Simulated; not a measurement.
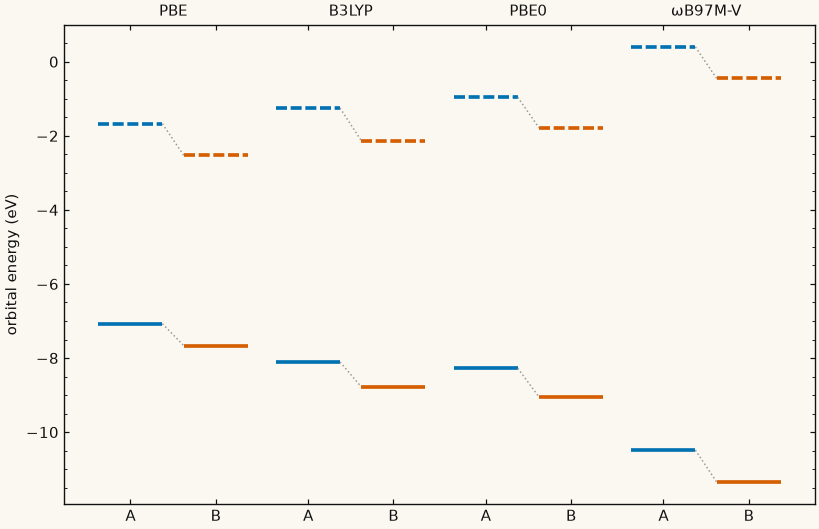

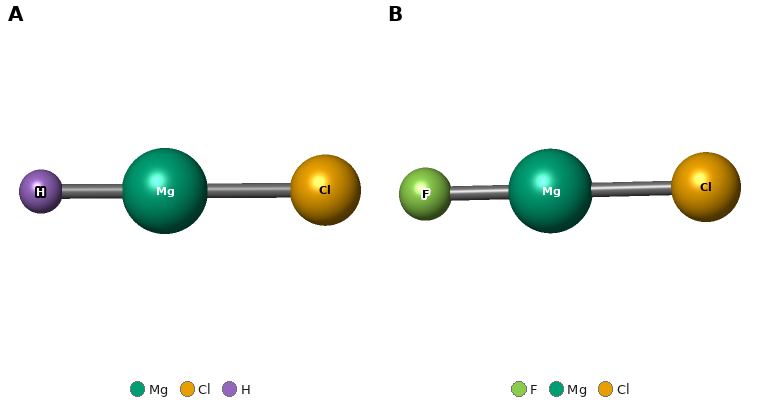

One change: A, MgHCl (SMILES [MgH][Cl]), becomes B, MgClF (SMILES [F][Mg][Cl]). H on Mg is replaced by F. HOMO (solid) and LUMO (dashed) computed in def2-TZVPP at PBE0-D4/def2-TZVP geometries, both minima by their frequencies, gas phase. Empty levels above zero depend strongly on the basis.

Q: What does the change do to HOMO and LUMO?

A: PBE: the HOMO falls by 0.59 eV, the LUMO falls by 0.85 eV, and the separation goes from 5.40 to 5.14 eV. B3LYP: the HOMO falls by 0.67 eV, the LUMO falls by 0.88 eV, and the separation goes from 6.86 to 6.65 eV. PBE0: the HOMO falls by 0.78 eV, the LUMO falls by 0.83 eV, and the separation goes from 7.32 to 7.26 eV. ωB97M-V: the HOMO falls by 0.86 eV, the LUMO falls by 0.85 eV, and the separation goes from 10.89 to 10.90 eV.

Q: Do the functionals agree on the effect?

A: They agree on the direction for both levels; the HOMO shift lies between −0.86 and −0.59 eV and the LUMO shift between −0.88 and −0.83 eV, while the separations themselves differ by up to 5.8 eV between functionals.
